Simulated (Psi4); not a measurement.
# Geometry relaxation, with input and output: As2 (part 1 of 3)

- system: As2
- method: PBE/def2-TZVP, RKS, dispersion D4 (Psi4 1.11)

The geometry comes from this level: GFN2-xTB.

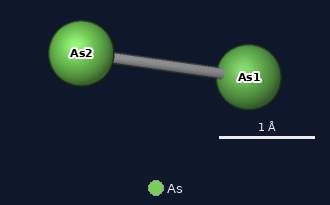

The input geometry (ball-and-stick view, seen at a tilt; atoms are numbered from 1 in the order of the input). Bond lengths as drawn: As–As 2.09 Å.

Input file (input.in)
```
memory 1600 MB

molecule molecule1 {
  0 1
  As     0.000000     0.000000     0.000000
  As     0.000000     0.000000     2.093970
  units angstrom
}

set basis def2-TZVP
set reference rks
set geom_maxiter 60

e_tot, wfn = optimize('pbe-d4', return_wfn=True)
print_variables()
```

Hardware: 1 thread of Intel Xeon @ 2.50GHz (Skylake/Cascade Lake), 64 GiB of memory available, shared host.

Launched with:
```bash
psi4 -n 1 input.in input.out
```

The program's output
```
Psi4 1.11 release

gradient() will perform analytic gradient computation.

   => Loading Basis Set <=

    Name: DEF2-TZVP
    Role: ORBITAL
    Keyword: BASIS

   => PBE-D4(BJ,EEQ)ATM: Empirical Dispersion <=

        a1 =       0.385750
        a2 =       4.806885
       alp =      16.000000
        s6 =       1.000000
        s8 =       0.959481
        s9 =       1.000000
        ga =       3.000000
        gc =       2.000000
        wf =       6.000000

         ---------------------------------------------------------
                                   SCF
                              RKS Reference
                        1 Threads,   1525 MiB Core
         ---------------------------------------------------------

  ==> Geometry <==

    Molecular point group: d2h
    Full point group: D_inf_h

    Geometry (in Angstrom), charge = 0, multiplicity = 1:

       Center              X                  Y                   Z               Mass
    ------------   -----------------  -----------------  -----------------  -----------------
         AS           0.000000000000     0.000000000000    -1.046985000000    74.921594570000
         AS           0.000000000000     0.000000000000     1.046985000000    74.921594570000

  Running in d2h symmetry.

  Rotational constants: A = ************  B =      0.10263  C =      0.10263 [cm^-1]
  Rotational constants: A = ************  B =   3076.80004  C =   3076.80004 [MHz]
  Nuclear repulsion =  275.206417675339139

  Charge       = 0
  Multiplicity = 1
  Electrons    = 66
  Nalpha       = 33
  Nbeta        = 33

  ==> Algorithm <==

  SCF Algorithm Type is DF.
  DIIS enabled.
  MOM disabled.
  Fractional occupation disabled.
  Guess Type is SAD.
  Energy threshold   = 1.00e-08
  Density threshold  = 1.00e-08
  Integral threshold = 1.00e-12

  ==> Primary Basis <==

  Basis Set: DEF2-TZVP
    Blend: DEF2-TZVP
    Number of shells: 32
    Number of basis functions: 96
    Number of Cartesian functions: 110
    Spherical Harmonics?: true
    Max angular momentum: 3

  ==> DFT Potential <==

   => LibXC <=

    Version 7.1.2

   => Composite Functional: PBE-D4BJEEQATM <=

    PBE GGA Exchange-Correlation Functional

    Deriv               =              1
    GGA                 =           TRUE
    Meta                =          FALSE

    Exchange Hybrid     =          FALSE
    MP2 Hybrid          =          FALSE

   => Exchange Functionals <=

    1.0000     XC_GGA_X_PBE

   => Correlation Functionals <=

    1.0000     XC_GGA_C_PBE

   => LibXC Density Thresholds  <==

    XC_GGA_C_PBE:  1.00E-12
    XC_GGA_X_PBE:  1.00E-15

   => Molecular Quadrature <=

    Radial Scheme          =       TREUTLER
    Pruning Scheme         =           NONE
    Nuclear Scheme         =       TREUTLER

    Blocking Scheme        =         OCTREE
    BS radius alpha        =              1
    Pruning alpha          =              1
    Radial Points          =             75
    Spherical Points       =            302
    Total Points           =          40620
    Total Blocks           =            376
    Max Points             =            253
    Max Functions          =             91
    Weights Tolerance      =       1.00E-15

   => Loading Basis Set <=

    Name: (DEF2-TZVP AUX)
    Role: JKFIT
    Keyword: DF_BASIS_SCF

  ==> Integral Setup <==

  DFHelper Memory: AOs need 0.040 GiB; user supplied 1.023 GiB.
  SCF_SUBTYPE=INCORE selected. In-core MEM_DF algorithm will be used.
  Using in-core AOs.

  ==> MemDFJK: Density-Fitted J/K Matrices <==

    J tasked:                   Yes
    K tasked:                    No
    wK tasked:                   No
    Memory [MiB]:              1048
    Algorithm:                 Core
    Schwarz Cutoff:           1E-12
    Mask sparsity (%):       1.5842
    Fitting Condition:        1E-10

   => Auxiliary Basis Set <=

  Basis Set: (DEF2-TZVP AUX)
    Blend: DEF2-UNIVERSAL-JKFIT
    Number of shells: 120
    Number of basis functions: 532
    Number of Cartesian functions: 742
    Spherical Harmonics?: true
    Max angular momentum: 5

  Cached 100.0% of DFT collocation blocks in 0.094 [GiB].

  Minimum eigenvalue in the overlap matrix is 3.6100419972E-03.
  Reciprocal condition number of the overlap matrix is 1.0045416925E-03.
    Using symmetric orthogonalization.

  ==> Pre-Iterations <==

  SCF Guess: Superposition of Atomic Densities via on-the-fly atomic UHF (no occupation information).

   -------------------------
    Irrep   Nso     Nmo
   -------------------------
     Ag        21      21
     B1g        5       5
     B2g       11      11
     B3g       11      11
     Au         5       5
     B1u       21      21
     B2u       11      11
     B3u       11      11
   -------------------------
    Total      96      96
   -------------------------

  ==> Iterations <==

                           Total Energy        Delta E     RMS |[F,P]|

   @DF-RKS iter SAD: -4465.12653237398717   -4.46513e+03   0.00000e+00
   @DF-RKS iter   1: -4468.67844003271239   -3.55191e+00   1.04859e-01 ADIIS
   @DF-RKS iter   2: -4465.38011315183212    3.29833e+00   1.78439e-01 ADIIS
   @DF-RKS iter   3: -4471.00198633411310   -5.62187e+00   2.30646e-02 ADIIS/DIIS
   @DF-RKS iter   4: -4471.09452296996460   -9.25366e-02   5.23592e-03 ADIIS/DIIS
   @DF-RKS iter   5: -4471.09934112797600   -4.81816e-03   4.11087e-04 ADIIS/DIIS
   @DF-RKS iter   6: -4471.09941549607993   -7.43681e-05   2.05851e-05 DIIS
   @DF-RKS iter   7: -4471.09941569410421   -1.98024e-07   2.06203e-06 DIIS
   @DF-RKS iter   8: -4471.09941569857710   -4.47289e-09   1.69586e-07 DIIS
   @DF-RKS iter   9: -4471.09941569859711   -2.00089e-11   7.81568e-09 DIIS
  Energy and wave function converged.

  ==> Post-Iterations <==

   Electrons on quadrature grid:
      Ntotal   =   66.0000110128 ; deviation = 1.101e-05

    Orbital Energies [Eh]
    ---------------------

    Doubly Occupied:

       1B1u -424.134055     1Ag  -424.134043     2B1u  -53.211574
       2Ag   -53.211518     1B3g  -47.593796     1B2g  -47.593796
       1B2u  -47.593787     1B3u  -47.593787     3B1u  -47.591715
       3Ag   -47.591674     4Ag    -6.742545     4B1u   -6.742447
       2B2u   -4.846416     2B3u   -4.846416     2B2g   -4.846319
       2B3g   -4.846319     5Ag    -4.841653     5B1u   -4.840413
       6Ag    -1.523598     1B1g   -1.519835     7Ag    -1.519812
       1Au    -1.519185     6B1u   -1.519162     3B2u   -1.518688
       3B3u   -1.518688     3B3g   -1.513130     3B2g   -1.513130
       7B1u   -1.508851     8Ag    -0.604906     8B1u   -0.436029
       9Ag    -0.246641     4B3u   -0.239326     4B2u   -0.239326

    Virtual:

       4B3g   -0.122092     4B2g   -0.122092     9B1u    0.020068
      10Ag     0.143825     2B1g    0.155173    11Ag     0.155173
       5B2u    0.175942     5B3u    0.175942    10B1u    0.185508
      12Ag     0.260681     2Au     0.275859    11B1u    0.275859
       6B2u    0.283267     6B3u    0.283267     5B3g    0.319062
       5B2g    0.319062    12B1u    0.439389     6B3g    0.447321
       6B2g    0.447321    13Ag     0.528999    13B1u    0.756855
       7B2u    0.837212     7B3u    0.837212    14Ag     0.875384
      15Ag     0.949791     3B1g    0.949795     4B1g    1.020934
      16Ag     1.020936     3Au     1.033791    14B1u    1.033792
       8B3u    1.100776     8B2u    1.100776     7B3g    1.161618
       7B2g    1.161618     8B2g    1.184992     8B3g    1.184992
      15B1u    1.211305     9B2u    1.236526     9B3u    1.236526
      16B1u    1.380524     4Au     1.380526    17Ag     1.485182
      17B1u    1.638411     9B3g    1.679195     9B2g    1.679195
      10B2u    2.070537    10B3u    2.070537    10B3g    2.237363
      10B2g    2.237363    18Ag     2.252566    18B1u    2.893358
      19Ag     2.938222     5B1g    2.938245    11B2u    2.998539
      11B3u    2.998539    19B1u    3.015852     5Au     3.015875
      20B1u    3.088613    11B3g    3.185091    11B2g    3.185091
      20Ag     3.284809    21Ag     5.310591    21B1u    6.270697

    Final Occupation by Irrep:
             Ag   B1g   B2g   B3g    Au   B1u   B2u   B3u
    DOCC [     9,    1,    3,    3,    1,    8,    4,    4 ]
    NA   [     9,    1,    3,    3,    1,    8,    4,    4 ]
    NB   [     9,    1,    3,    3,    1,    8,    4,    4 ]

  @DF-RKS Final Energy: -4471.09941569859711

   => Energetics <=

    Nuclear Repulsion Energy =            275.2064176753391394
    One-Electron Energy =               -6777.5657709742699808
    Two-Electron Energy =                2196.6535292263342853
    DFT Exchange-Correlation Energy =    -165.3917613156389734
    Empirical Dispersion Energy =          -0.0018303103618151
    VV10 Nonlocal Energy =                  0.0000000000000000
    Total Energy =                      -4471.0994156985971131

Computation Completed

Properties will be evaluated at   0.000000,   0.000000,   0.000000 [a0]

Properties computed using the SCF density matrix

 Multipole Moments:

 ------------------------------------------------------------------------------------
     Multipole            Electronic (a.u.)      Nuclear  (a.u.)        Total (a.u.)
 ------------------------------------------------------------------------------------

 L = 1.  Multiply by 2.5417464519 to convert [e a0] to [Debye]
 Dipole X            :          0.0000000            0.0000000            0.0000000
 Dipole Y            :          0.0000000            0.0000000            0.0000000
 Dipole Z            :          0.0000000            0.0000000            0.0000000
 Magnitude           :                                                    0.0000000

 ------------------------------------------------------------------------------------

	total time  =          4 seconds =       0.07 minutes

         ------------------------------------------------------------
                                   SCF GRAD
         ------------------------------------------------------------

  ==> Geometry <==

    Molecular point group: d2h
    Full point group: D_inf_h

    Geometry (in Angstrom), charge = 0, multiplicity = 1:

       Center              X                  Y                   Z               Mass
    ------------   -----------------  -----------------  -----------------  -----------------
         AS           0.000000000000     0.000000000000    -1.046985000000    74.921594570000
         AS           0.000000000000     0.000000000000     1.046985000000    74.921594570000

  Nuclear repulsion =  275.206417675339139

  ==> Basis Set <==

  Basis Set: DEF2-TZVP
    Blend: DEF2-TZVP
    Number of shells: 32
    Number of basis functions: 96
    Number of Cartesian functions: 110
    Spherical Harmonics?: true
    Max angular momentum: 3

  ==> DFJKGrad: Density-Fitted SCF Gradients <==

    Gradient:                    1
    J tasked:                  Yes
    K tasked:                   No
    wK tasked:                  No
    Integrals threads:           1
    Memory [MiB]:             1144
    Schwarz Cutoff:          1E-12
    Fitting Condition:       1E-10

   => Auxiliary Basis Set <=

  Basis Set: (DEF2-TZVP AUX)
    Blend: DEF2-UNIVERSAL-JKFIT
    Number of shells: 120
    Number of basis functions: 532
    Number of Cartesian functions: 742
    Spherical Harmonics?: true
    Max angular momentum: 5

   => Molecular Quadrature <=

    Radial Scheme          =       TREUTLER
    Pruning Scheme         =           NONE
    Nuclear Scheme         =       TREUTLER

    Blocking Scheme        =         OCTREE
    BS radius alpha        =              1
    Pruning alpha          =              1
    Radial Points          =             75
    Spherical Points       =            302
    Total Points           =          40620
    Total Blocks           =            376
    Max Points             =            253
    Max Functions          =             91
    Weights Tolerance      =       1.00E-15

  -Total Gradient:
     Atom            X                  Y                   Z
    ------   -----------------  -----------------  -----------------
       1        0.000000000000     0.000000000000     0.012893442730
       2        0.000000000000     0.000000000000    -0.012893442730

	total time  =          2 seconds =       0.03 minutes

    			-----------------------------------------

    			 OPTKING 3.0: for geometry optimizations

    			        with contributions from

    			-----------------------------------------

	                            ===> Fragment 1 <==

	 Z (Atomic Numbers)          Masses                          Geom
	      33.000000            74.921595          0.00000000  0.00000000 -1.97851491
	      33.000000            74.921595          0.00000000  0.00000000  1.97851491

	 - Coordinate -           - BOHR/RAD -       - ANG/DEG -
	 R(1,2)           =         3.957030           2.093970

	        --- Internal Coordinate Step in ANG or DEG, aJ/ANG or AJ/DEG ---
	-------------------------------------------------------------------------------
	           Coordinate      Previous         Force          Change          New
	           ----------      --------        ------          ------        ------
	               R(1,2)       2.09397        0.10623        0.02646       2.12043
	-------------------------------------------------------------------------------

	                                 ==> Convergence Check <==

	Measures of convergence in internal coordinates in au.

	Criteria marked as inactive (o), active & met (*), and active & unmet ( ).

	----------------------------------------------------------------------------------------------~
	   Step    Total Energy     Delta E     Max Force     RMS Force      Max Disp      RMS Disp   ~
	----------------------------------------------------------------------------------------------~
	  Convergence Criteria     1.00e-06 *    3.00e-04 *             o    1.20e-03 *             o~
	----------------------------------------------------------------------------------------------~
	     1   -4471.09941570   -4.47e+03      1.29e-02      1.29e-02 o    5.00e-02      5.00e-02 o  ~
	----------------------------------------------------------------------------------------------

Next Geometry in Ang
	Fragment 1 (Ang)

	   As   0.0000000000   0.0000000000  -1.0602137980
	   As   0.0000000000   0.0000000000   1.0602137980

    Structure for next step:
    Molecular point group: d2h
    Full point group: D_inf_h

    Geometry (in Angstrom), charge = 0, multiplicity = 1:

    AS           0.000000000000     0.000000000000    -1.060213798017
    AS           0.000000000000     0.000000000000     1.060213798017

gradient() will perform analytic gradient computation.

  ==> Geometry <==

    Molecular point group: d2h
    Full point group: D_inf_h

    Geometry (in Angstrom), charge = 0, multiplicity = 1:

       Center              X                  Y                   Z               Mass
    ------------   -----------------  -----------------  -----------------  -----------------
         AS           0.000000000000     0.000000000000    -1.060213798017    74.921594570000
         AS           0.000000000000     0.000000000000     1.060213798017    74.921594570000

  Running in d2h symmetry.

  Rotational constants: A = ************  B =      0.10009  C =      0.10009 [cm^-1]
  Rotational constants: A = ************  B =   3000.49763  C =   3000.49763 [MHz]
  Nuclear repulsion =  271.772534698902177

  Charge       = 0
  Multiplicity = 1
  Electrons    = 66
  Nalpha       = 33
  Nbeta        = 33

  ==> Algorithm <==

  SCF Algorithm Type is DF.
  DIIS enabled.
  MOM disabled.
  Fractional occupation disabled.
  Guess Type is READ.
  Energy threshold   = 1.00e-08
  Density threshold  = 1.00e-08
  Integral threshold = 1.00e-12

   => Molecular Quadrature <=

    Radial Scheme          =       TREUTLER
    Pruning Scheme         =           NONE
    Nuclear Scheme         =       TREUTLER

    Blocking Scheme        =         OCTREE
    BS radius alpha        =              1
    Pruning alpha          =              1
    Radial Points          =             75
    Spherical Points       =            302
    Total Points           =          40620
    Total Blocks           =            376
    Max Points             =            254
    Max Functions          =             91
    Weights Tolerance      =       1.00E-15

   => Loading Basis Set <=

    Name: DEF2-TZVP
    Role: ORBITAL
    Keyword: BASIS

  Reading orbitals from file scr/input.molecule1.12560.180.npy, no projection.

  ==> Integral Setup <==

  DFHelper Memory: AOs need 0.040 GiB; user supplied 1.024 GiB.
  SCF_SUBTYPE=INCORE selected. In-core MEM_DF algorithm will be used.
  Using in-core AOs.

  ==> MemDFJK: Density-Fitted J/K Matrices <==

    J tasked:                   Yes
    K tasked:                    No
    wK tasked:                   No
    Memory [MiB]:              1048
    Algorithm:                 Core
    Schwarz Cutoff:           1E-12
    Mask sparsity (%):       1.7578
    Fitting Condition:        1E-10

   => Auxiliary Basis Set <=

  Basis Set: (DEF2-TZVP AUX)
    Blend: DEF2-UNIVERSAL-JKFIT
    Number of shells: 120
    Number of basis functions: 532
    Number of Cartesian functions: 742
    Spherical Harmonics?: true
    Max angular momentum: 5

  Cached 100.0% of DFT collocation blocks in 0.094 [GiB].

  Minimum eigenvalue in the overlap matrix is 3.7848224975E-03.
  Reciprocal condition number of the overlap matrix is 1.0603411341E-03.
    Using symmetric orthogonalization.

  ==> Pre-Iterations <==

  SCF Guess: Orbitals guess was supplied from a previous computation.
```

Run time: the Psi4 run behind this (2 atoms in its input) took 17 s of wall time on one thread of Intel Xeon Platinum 8259CL (Skylake/Cascade Lake). The machine was shared with other jobs, which can slow a run.
